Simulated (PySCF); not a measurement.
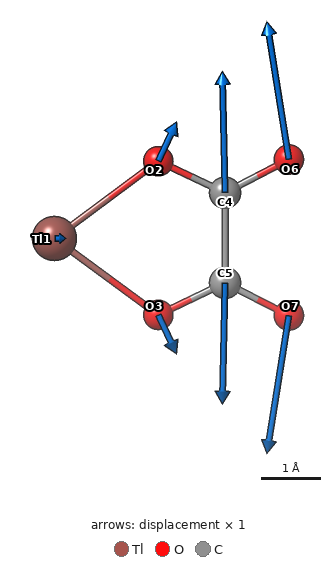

This is a relaxation of TlC$_{2}$O$_{4}$ (charge +1). The starting structure is drawn; blue arrows show the displacements, at their true length. The two geometries are superimposed by the best rigid fit.

The picture is a ball-and-stick view, seen face on.

All numbers below come from PySCF, RKS PBE0, Tl def2-SVP with ECP60, O def2-SVP, C def2-SVP; non-relativistic Hamiltonian with scalar-relativistic core potentials; density fitting.

The input:
```
mol = gto.M(atom='''
Tl     0.00000     0.00000    -0.87748
O      1.33000    -0.00000     0.91252
O     -1.33000     0.00000     0.91252
C      0.78000    -0.00000     2.06252
C     -0.78000     0.00000     2.06252
O      1.35000    -0.00000     3.16252
O     -1.35000     0.00000     3.16252''',
    basis={'Tl': 'def2-SVP', 'O': 'def2-SVP', 'C': 'def2-SVP'},
    ecp={'Tl': 'def2-SVP'},
    charge=1, spin=0)
mf = dft.RKS(mol, xc='PBE0')
mf.grids.atom_grid = (50, 194)  # f atoms: at least (60, 302), unpruned
mf = mf.density_fit()  # Tl def2-universal-JKFIT, O def2-universal-JKFIT, C def2-universal-JKFIT
mf.conv_tol = 1e-08; mf.max_cycle = 55
mf.kernel(dm0)
# quasi-Newton relaxation in Cartesian coordinates to a largest gradient under 0.00045 Eh/bohr, steps kept in the point group
```

Command:
```bash
OMP_NUM_THREADS=2 python run.py
```

**What happened in the run?**

The largest moves after the best rigid fit, 2.43 Å, are those of O6 and O7. By element the largest moves are O 2.43 Å, C 2.12 Å, Tl 0.21 Å. Among the contacts that change: C4–C5 1.560 → 5.799 Å, Tl1–O2 2.230 → 2.778 Å, O2–C4 1.275 → 1.171 Å, C4–O6 1.239 → 1.147 Å. Bonds break: C4–C5 (1.56 → 5.80 Å). Bond angles that change, for instance: O3–C5–O7 127.0° → 179.9°. The energy falls by 172.7 kcal/mol in 55 geometry steps. The largest force component goes from 8.7 to 0.012 eV/Å. Cost: 3.6 min on 2 threads of Arm Neoverse V1, with other jobs on the host, peak memory 0.74 GiB.
